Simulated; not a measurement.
**Run report: CH5FOSi, geometry relaxation**

- system: CH5FOSi
- method: RKS PBE/def2-SVPD

The input holds or restrains some coordinates. It belongs to a series of runs on one base structure; here: pulled along the bonds that form and break, towards end A.

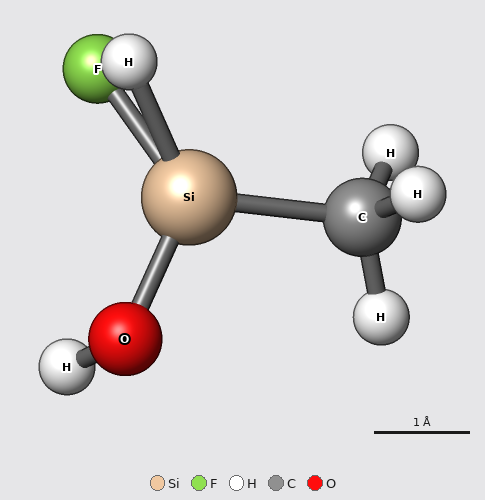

The starting structure (ball-and-stick view, seen on its broad side). Bond lengths as drawn: C–H 1.11 Å, C–Si 1.87 Å, F–Si 1.79 Å, H–O 1.01 Å, H–Si 1.66 Å and O–Si 1.68 Å.

The input
```yaml
crystal:
  periodic: [false, false, false]
  atoms:
    - { symbol: Si, position_ang: [0.0, 0.0, 0.0] }
    - { symbol: F, position_ang: [0.9996, 0.0, 1.4848] }
    - { symbol: H, position_ang: [1.6189, 0.0, 0.3673] }
    - { symbol: C, position_ang: [-0.8808, 1.5259, -0.6227] }
    - { symbol: H, position_ang: [-1.9334, 1.2723, -0.8671] }
    - { symbol: H, position_ang: [-0.8624, 2.3106, 0.1622] }
    - { symbol: H, position_ang: [-0.3704, 1.9025, -1.5336] }
    - { symbol: O, position_ang: [-0.7913, -1.3709, -0.5594] }
    - { symbol: H, position_ang: [-1.2459, -1.8365, 0.2129] }
basis:
  gaussian: { orbitals: def2-SVPD }
hamiltonian:
  xc: pbe
relax:
  f_tol: 0.15
  max_steps: 25
  restrain:
    - { distance: [1, 2], at: 2.12, k: 30.0 }
    - { distance: [0, 1], at: 1.59, k: 30.0 }
    - { distance: [0, 2], at: 1.46, k: 30.0 }
```

Run on 4 threads of Arm Neoverse V2, 24 GiB of memory available, shared host.

Launch command:
```bash
dft run input.yaml --threads 4 --pin off --max-ram 5120MiB --backend cpu --events-out ev --progress --plain --runs-dir out
```

What the program printed
```
The last accepted step is kept in [file] (removed where the run ends without a failure and the disk answers)
Engine: dft, aarch64-unknown-linux-gnu
Functional definition: PBE
  parameter kappa = 0.804
  parameter beta = 0.06672455060314922
  exchange = pbe_x(kappa = kappa, mu = beta*pi^2/3)
  correlation = pbe_c(beta = beta)
1087 factors; their error is unknown
mean field evaluation 1: about -13729.3937 eV, gradient 8.0e1 eV
mean field evaluation 2: about -13682.4927 eV, gradient 1.7e2 eV
mean field evaluation 4: about -13741.9363 eV, gradient 1.3e1 eV
mean field evaluation 8: about -13742.2782 eV, gradient 9.0e-2 eV
mean field evaluation 16: about -13742.2341 eV, gradient 6.8e-5 eV
mean field -13742.23412547 eV, -505.0177892902 hartree, gradient 6.8e-5 eV, S^2 0.000000; 0 other end points of the search recorded, 0 dependent functions left out
the calculation of the forces begins
reference -13742.23417507 eV, -505.0177911128 hartree; 21, 21 occupied and 109, 109 virtual orbitals, 1087 factors
relax step   1: F+E_penalty+E_count = -13742.23412547 eV  Δ(F+E_penalty+E_count) = +0.000e0 eV  max|allowed force component| = 5.142e0 eV/Å  E_restraint = 11.84361942 eV  max|allowed force component, restraints' pulls added| = 2.775e1 eV/Å  Δτ_max = 0.0000 Å  (28 SCF iters, accepted)
  distance F 1 - H 2 = 1.2776 Å
  distance Si 0 - F 1 = 1.7899 Å
  distance Si 0 - H 2 = 1.6600 Å
these checks for a lower state are left out or cut short: starts, cluster_reference, orbital_swaps, neighbouring_geometries, increment
1087 factors; their error is unknown
mean field -13744.19566991 eV, -505.0898747187 hartree, gradient 9.1e-6 eV, S^2 0.000000; 0 other end points of the search recorded, 0 dependent functions left out
[... from here on the field's lines of each further geometry are left out, up to the last ...]
relax step   2: F+E_penalty+E_count = -13744.19566991 eV  Δ(F+E_penalty+E_count) = -1.962e0 eV  max|allowed force component| = 3.223e0 eV/Å  E_restraint = 4.28538555 eV  max|allowed force component, restraints' pulls added| = 1.640e1 eV/Å  Δτ_max = 0.1912 Å  (36 SCF iters, accepted)
relax step   3: F+E_penalty+E_count = -13745.30400194 eV  Δ(F+E_penalty+E_count) = -1.108e0 eV  max|allowed force component| = 2.019e0 eV/Å  E_restraint = 0.69283389 eV  max|allowed force component, restraints' pulls added| = 5.723e0 eV/Å  Δτ_max = 0.1949 Å  (37 SCF iters, accepted)
relax step   4: F+E_penalty+E_count = -13745.92651426 eV  Δ(F+E_penalty+E_count) = -6.225e-1 eV  max|allowed force component| = 1.192e0 eV/Å  E_restraint = 0.08132722 eV  max|allowed force component, restraints' pulls added| = 1.770e0 eV/Å  Δτ_max = 0.1951 Å  (30 SCF iters, accepted)
relax step   5: F+E_penalty+E_count = -13745.98432680 eV  Δ(F+E_penalty+E_count) = -5.781e-2 eV  max|allowed force component| = 1.946e0 eV/Å  E_restraint = 0.04101866 eV  max|allowed force component, restraints' pulls added| = 9.777e-1 eV/Å  Δτ_max = 0.2000 Å  (36 SCF iters, accepted)
relax step   6: F+E_penalty+E_count = -13746.05022094 eV  Δ(F+E_penalty+E_count) = -6.589e-2 eV  max|allowed force component| = 2.199e0 eV/Å  E_restraint = 0.04085781 eV  max|allowed force component, restraints' pulls added| = 4.771e-1 eV/Å  Δτ_max = 0.1665 Å  (36 SCF iters, accepted)
relax step   7: F+E_penalty+E_count = -13746.12223133 eV  Δ(F+E_penalty+E_count) = -7.201e-2 eV  max|allowed force component| = 1.817e0 eV/Å  E_restraint = 0.04821777 eV  max|allowed force component, restraints' pulls added| = 1.748e-1 eV/Å  Δτ_max = 0.2000 Å  (34 SCF iters, accepted)
relax step   8: F+E_penalty+E_count = -13746.09965953 eV  Δ(F+E_penalty+E_count) = +2.257e-2 eV  max|allowed force component| = 1.845e0 eV/Å  E_restraint = 0.04564834 eV  max|allowed force component, restraints' pulls added| = 1.845e0 eV/Å  Δτ_max = 0.1951 Å  (36 SCF iters, rejected (line search))
relax step   9: F+E_penalty+E_count = -13746.14374298 eV  Δ(F+E_penalty+E_count) = -2.151e-2 eV  max|allowed force component| = 1.824e0 eV/Å  E_restraint = 0.04424016 eV  max|allowed force component, restraints' pulls added| = 1.282e-1 eV/Å  Δτ_max = 0.0974 Å  (30 SCF iters, accepted)
relax step  10: F+E_penalty+E_count = -13746.15565760 eV  Δ(F+E_penalty+E_count) = -1.191e-2 eV  max|allowed force component| = 1.847e0 eV/Å  E_restraint = 0.04168243 eV  max|allowed force component, restraints' pulls added| = 6.259e-1 eV/Å  Δτ_max = 0.0976 Å  (28 SCF iters, accepted)
the calculation of the forces begins
reference -13746.17840849 eV, -505.1627390176 hartree; 21, 21 occupied and 109, 109 virtual orbitals, 1087 factors
relax step  11: F+E_penalty+E_count = -13746.17836204 eV  Δ(F+E_penalty+E_count) = -2.270e-2 eV  max|allowed force component| = 1.793e0 eV/Å  E_restraint = 0.04170908 eV  max|allowed force component, restraints' pulls added| = 9.163e-2 eV/Å  Δτ_max = 0.1500 Å  (27 SCF iters, accepted)
  distance F 1 - H 2 = 2.1651 Å
  distance Si 0 - F 1 = 1.6173 Å
  distance Si 0 - H 2 = 1.4594 Å
1087 factors; their error is unknown
mean field evaluation 96: about -13733.8378 eV, gradient 8.0e1 eV
```

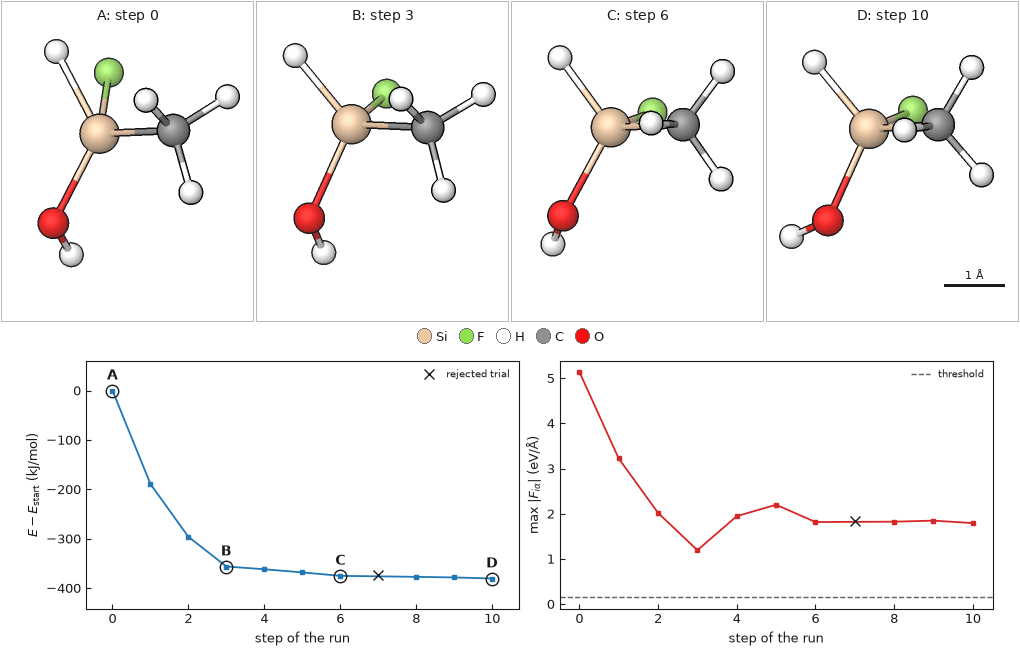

Frames of the restrained relaxation (ball-and-stick view, seen at a tilt) above the curves, on which the letters mark them (the first geometry is step 0 here and step 1 in the log).

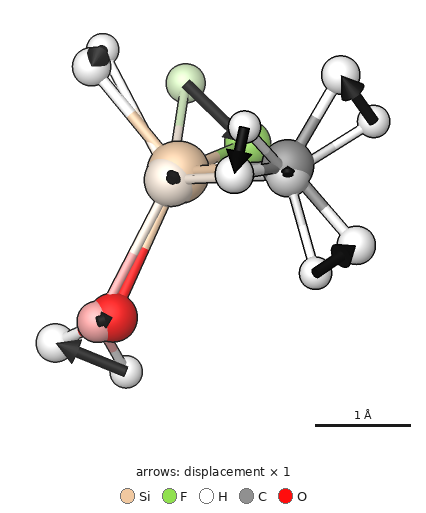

Start (faint) and end (solid) with the displacements as black arrows, at true length (ball-and-stick view, seen at a tilt). The two geometries are laid on each other by the best rigid fit. Over 10 geometry steps the energy falls by 380.6 kJ/mol. The largest force component goes from 5.1 to 1.8 eV/Å. The line search rejected the trial step at point 7 (counted from 0) and went back. F2 moves most after the best rigid fit: 0.91 Å. Largest moves by element: F 0.91 Å, H 0.81 Å, O 0.17 Å, Si 0.15 Å, C 0.11 Å. Distances before and after: Si1–H3 1.660 → 1.459 Å, Si1–F2 1.790 → 1.617 Å, O8–H9 1.010 → 0.972 Å, Si1–C4 1.869 → 1.857 Å. Among the angles that change: F2–Si1–H3 43.3° → 89.3°, F2–Si1–O8 122.7° → 112.2°, Si1–O8–H9 109.5° → 119.2°. (Atoms are counted from 1 in the order of the input.)

```
mean field -13746.17836204 eV, -505.1627373106 hartree, gradient 2.2e-5 eV, S^2 0.000000; 1 other end points of the search recorded, 0 dependent functions left out
the calculation of the forces begins
reference -13746.17840849 eV, -505.1627390176 hartree; 21, 21 occupied and 109, 109 virtual orbitals, 1087 factors
Total energy: -13746.17840849 eV, -505.1627390176 hartree
Atom 0 at     0.038378     0.052399     0.136681 Å, force    -0.025523    -0.046610    -0.805655 eV/Å
Atom 1 at     0.111095     0.061349     1.752303 Å, force    -0.817588     0.091456     1.792542 eV/Å
Atom 2 at     1.492622    -0.060495     0.089689 Å, force     0.818898    -0.094952    -1.012921 eV/Å
Atom 3 at    -0.790125     1.557119    -0.568266 Å, force     0.009875     0.023215     0.017391 eV/Å
Atom 4 at    -1.865926     1.552898    -0.305296 Å, force     0.003062     0.026222    -0.002024 eV/Å
Atom 5 at    -0.327721     2.481696    -0.174833 Å, force    -0.010729     0.018927     0.005496 eV/Å
Atom 6 at    -0.707762     1.568076    -1.672225 Å, force    -0.000889    -0.018224    -0.000652 eV/Å
Atom 7 at    -0.827527    -1.256641    -0.452524 Å, force    -0.015439    -0.091627     0.027897 eV/Å
Atom 8 at    -0.588733    -2.152501    -0.161129 Å, force     0.038332     0.091593    -0.022074 eV/Å
Dipole moment:     0.004842    -0.009202    -0.245788 e Å
```

Trajectory as extended XYZ (Å, eV, eV/Å), 11 frames, from step=1 to step=11
```
9
Properties=species:S:1:pos:R:3:forces:R:3 step=1 energy=-13742.23413
Si    0.0000    0.0000    0.0000    4.1217   0.4119  -2.7152
F     0.9996    0.0000    1.4848   -2.7120   0.0202   5.1422
H     1.6189    0.0000    0.3673    0.3691  -0.0844  -4.3159
C    -0.8808    1.5259   -0.6227   -0.9029   0.1352   0.9348
H    -1.9334    1.2723   -0.8671   -0.0242   0.2053  -0.0225
H    -0.8624    2.3106    0.1622   -0.0654   0.1759  -0.1949
H    -0.3704    1.9025   -1.5336    0.1209  -0.2110   0.1897
O    -0.7913   -1.3709   -0.5594   -1.2813  -0.8095   2.2976
H    -1.2459   -1.8365    0.2129    0.3741   0.1565  -1.3158
9
Properties=species:S:1:pos:R:3:forces:R:3 step=2 energy=-13744.19567
Si    0.1030   -0.0024    0.0004    2.3257   0.2255   0.2104
F     0.8582    0.0011    1.6135   -2.8449  -0.0175   1.6354
H     1.6528   -0.0020    0.1889   -0.1159  -0.1252  -3.2232
C    -0.8790    1.5164   -0.6072    0.1882  -0.2232   0.3661
H    -1.9324    1.2729   -0.8649    0.1909  -0.0444   0.0960
H    -0.8639    2.3141    0.1612    0.0163   0.0965  -0.0896
H    -0.3711    1.8975   -1.5254   -0.0702  -0.0774   0.2474
O    -0.7883   -1.3585   -0.5314   -0.0471   0.0235   1.5019
H    -1.2451   -1.8353    0.2093    0.3571   0.1423  -0.7444
9
Properties=species:S:1:pos:R:3:forces:R:3 step=3 energy=-13745.30400
Si    0.1634    0.0010    0.0671    0.6463   0.1371   0.2094
F     0.7104    0.0006    1.7073   -2.0191  -0.0191   0.0730
H     1.6836   -0.0061   -0.0035   -0.3311  -0.1345  -1.8523
C    -0.8638    1.5063   -0.5985    0.5278  -0.2957   0.3882
H    -1.9208    1.2674   -0.8603    0.3391  -0.1829   0.1866
H    -0.8612    2.3149    0.1585    0.0185   0.1149  -0.0722
H    -0.3721    1.8977   -1.5220   -0.0309  -0.1003   0.2613
O    -0.7677   -1.3417   -0.5027    0.6731   0.5344   1.0540
H    -1.2376   -1.8361    0.1986    0.1762  -0.0539  -0.2480
9
Properties=species:S:1:pos:R:3:forces:R:3 step=4 energy=-13745.92651
Si    0.1715    0.0147    0.0718   -0.3650   0.0159  -0.5820
F     0.5183    0.0278    1.6877   -1.0135  -0.0169   0.8751
H     1.6367   -0.0233   -0.1493    0.1548  -0.1161  -1.1922
C    -0.8245    1.5179   -0.5685    0.3417  -0.3133   0.2189
H    -1.8702    1.2331   -0.8158    0.1920  -0.0287   0.0999
H    -0.8413    2.3474    0.1658    0.0431  -0.0054  -0.0227
H    -0.3500    1.8974   -1.4996   -0.0281  -0.0294   0.0913
O    -0.7177   -1.3538   -0.4666    0.6020   0.5782   0.5514
H    -1.1886   -1.8573    0.2189    0.0728  -0.0844  -0.0397
9
Properties=species:S:1:pos:R:3:forces:R:3 step=5 energy=-13745.98433
Si    0.0815    0.0314    0.0933    0.9505   0.0334  -1.1672
F     0.3622    0.0216    1.6850   -0.9075   0.0259   1.9459
H     1.5169   -0.0251   -0.1459    0.7511   0.0025  -1.0820
C    -0.7763    1.5438   -0.5623   -0.3475   0.2948   0.1849
H    -1.8480    1.2989   -0.6282   -0.3036   0.0892  -0.1753
H    -0.6962    2.4451    0.0834    0.1663  -0.2125   0.0286
H    -0.4203    1.8372   -1.5733    0.0004  -0.2341   0.1010
O    -0.6242   -1.3801   -0.4728   -0.3502   0.0084   0.2498
H    -1.0612   -1.9689    0.1651    0.0406  -0.0075  -0.0857
9
Properties=species:S:1:pos:R:3:forces:R:3 step=6 energy=-13746.05022
Si    0.1307    0.0374    0.0363   -0.3109   0.1591  -0.5132
F     0.2132   -0.0395    1.6427   -0.6958   0.0336   2.1988
H     1.5852    0.0205   -0.0348    0.8216   0.0220  -1.1387
C    -0.7971    1.5497   -0.5558    0.1158  -0.2197  -0.2147
H    -1.8891    1.3881   -0.5006   -0.0435  -0.0557   0.0148
H    -0.5494    2.4593    0.0164    0.1488   0.0445   0.0825
H    -0.5366    1.7281   -1.6173   -0.0534   0.0853  -0.0583
O    -0.6446   -1.3440   -0.4916   -0.1846  -0.2093  -0.3139
H    -0.9779   -1.9957    0.1491    0.2020   0.1403  -0.0573
9
Properties=species:S:1:pos:R:3:forces:R:3 step=7 energy=-13746.12223
Si    0.0863    0.0416    0.0867   -0.0566   0.0505  -0.7834
F     0.1559   -0.0126    1.7018   -0.8602  -0.0207   1.8166
H     1.5398    0.0109    0.0314    0.8912   0.0008  -1.0247
C    -0.7897    1.5532   -0.5644   -0.0339  -0.0102  -0.0478
H    -1.8795    1.4744   -0.3836   -0.0017  -0.0004   0.0283
H    -0.4184    2.4793   -0.0842    0.0430  -0.0454   0.0149
H    -0.6448    1.6558   -1.6587    0.0272  -0.0417   0.0202
O    -0.6837   -1.3155   -0.5294   -0.1566   0.0816  -0.0219
H    -0.8315   -2.0832    0.0448    0.1475  -0.0144  -0.0020
9
Properties=species:S:1:pos:R:3:forces:R:3 step=8 energy=-13746.09966 accepted=F
Si    0.0514    0.0482    0.1066    0.0186   0.0098  -0.7893
F     0.0913    0.0032    1.7246   -0.8801  -0.0156   1.7388
H     1.5099    0.0004    0.0866    0.8402  -0.0461  -0.9894
C    -0.7908    1.5613   -0.5689   -0.0059   0.2480  -0.0830
H    -1.8701    1.5545   -0.2962    0.1816   0.0393  -0.0421
H    -0.3146    2.4846   -0.1575   -0.1652  -0.2544  -0.1339
H    -0.7179    1.5925   -1.6820   -0.0084  -0.0130   0.2700
O    -0.7542   -1.2779   -0.5369    0.0824  -1.8131   1.1158
H    -0.6707   -2.1629   -0.0319   -0.0633   1.8451  -1.0869
9
Properties=species:S:1:pos:R:3:forces:R:3 step=9 energy=-13746.14374
Si    0.0698    0.0442    0.0954   -0.0535   0.0345  -0.8238
F     0.1330   -0.0018    1.7107   -0.8549  -0.0111   1.8237
H     1.5253   -0.0069    0.0503    0.8609  -0.0210  -1.0137
C    -0.7903    1.5574   -0.5661   -0.0019  -0.0435  -0.0297
H    -1.8756    1.5056   -0.3564   -0.0198   0.0030   0.0323
H    -0.3831    2.4795   -0.1111    0.0335   0.0065   0.0170
H    -0.6680    1.6315   -1.6640    0.0261  -0.0209  -0.0180
O    -0.7315   -1.2952   -0.5229   -0.1187  -0.0360   0.1272
H    -0.7452   -2.1104    0.0086    0.1282   0.0884  -0.1150
9
Properties=species:S:1:pos:R:3:forces:R:3 step=10 energy=-13746.15566
Si    0.0529    0.0464    0.1023   -0.0455   0.0326  -0.8051
F     0.1176    0.0109    1.7173   -0.8226   0.0249   1.8475
H     1.5098   -0.0283    0.0591    0.8198  -0.0581  -1.0161
C    -0.7900    1.5608   -0.5682   -0.0456   0.0992  -0.0571
H    -1.8772    1.5259   -0.3412    0.1249   0.0241  -0.0175
H    -0.3580    2.4827   -0.1236   -0.0511  -0.1103  -0.0654
H    -0.6740    1.6157   -1.6721   -0.0115  -0.0027   0.1188
O    -0.7881   -1.2759   -0.4994    0.0581  -0.6259   0.4126
H    -0.6587   -2.1342   -0.0297   -0.0265   0.6161  -0.4177
9
Properties=species:S:1:pos:R:3:forces:R:3 step=11 energy=-13746.17836
Si    0.0384    0.0524    0.1367   -0.0255  -0.0466  -0.8057
F     0.1111    0.0613    1.7523   -0.8176   0.0915   1.7925
H     1.4926   -0.0605    0.0897    0.8189  -0.0950  -1.0129
C    -0.7901    1.5571   -0.5683    0.0099   0.0232   0.0174
H    -1.8659    1.5529   -0.3053    0.0031   0.0262  -0.0020
H    -0.3277    2.4817   -0.1748   -0.0107   0.0189   0.0055
H    -0.7078    1.5681   -1.6722   -0.0009  -0.0182  -0.0007
O    -0.8275   -1.2566   -0.4525   -0.0154  -0.0916   0.0279
H    -0.5887   -2.1525   -0.1611    0.0383   0.0916  -0.0221
```

Key numbers

| quantity | value |
| --- | --- |
| outcome | converged under the restraints of the input |
| total energy | −13746.1784 eV |
| mean-field energy | −13746.1784 eV |
| largest force (length of the vector) at the end, held atoms and coordinates included | 1.972 eV/Å |
| wall time | 12 s (CPU time 44 s) |
| peak memory | 0.16 GiB |
